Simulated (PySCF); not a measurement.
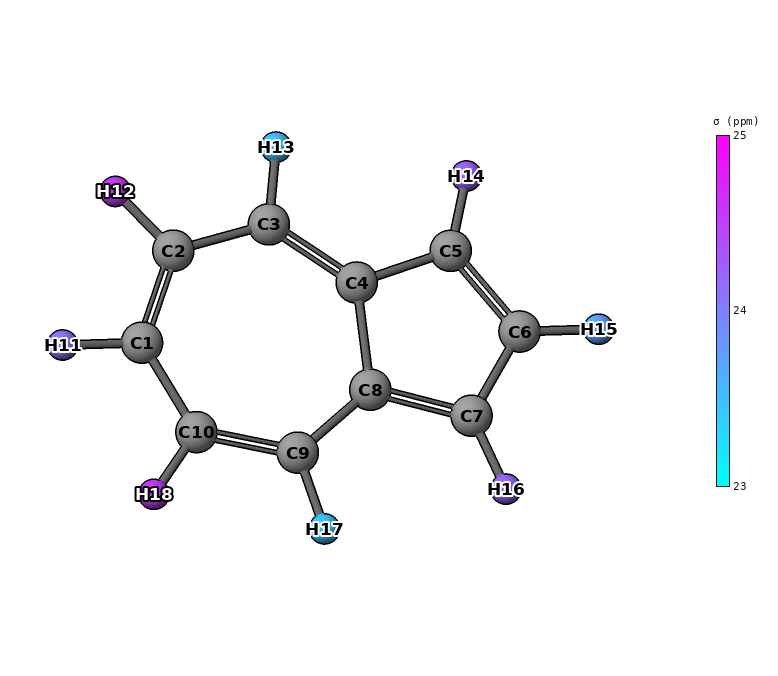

Atoms are coloured by their isotropic NMR shieldings (H only, the others grey). The computed structure is the end point of a PBE0-D3(BJ)/def2-SVP optimisation. No frequency run is at hand to confirm it as a minimum. Properties computed with GIAO WP04/pcSseg-1 NMR shielding, non-relativistic, gas phase (PySCF 2.14.0).

Q: Which H atom is the most shielded (lowest chemical shift)?

A: H12, H18 (24.55 ppm).

Q: Which H atom is the least shielded (highest chemical shift)?

A: H13, H17 (23.50 ppm).

Q: How wide is the range of H shifts?

A: 1.05 ppm.

Give the isotropic NMR shieldings of the H atoms atom by atom.

| atom | σ (ppm) |
| --- | --- |
| H11 | 24.07 |
| H12 | 24.55 |
| H13 | 23.50 |
| H14 | 24.20 |
| H15 | 23.73 |
| H16 | 24.20 |
| H17 | 23.50 |
| H18 | 24.55 |

Timing: the WP04/pcSseg-1 NMR shielding run behind this (18 atoms in its input) took 34 s of wall time on one thread (processor not recorded).
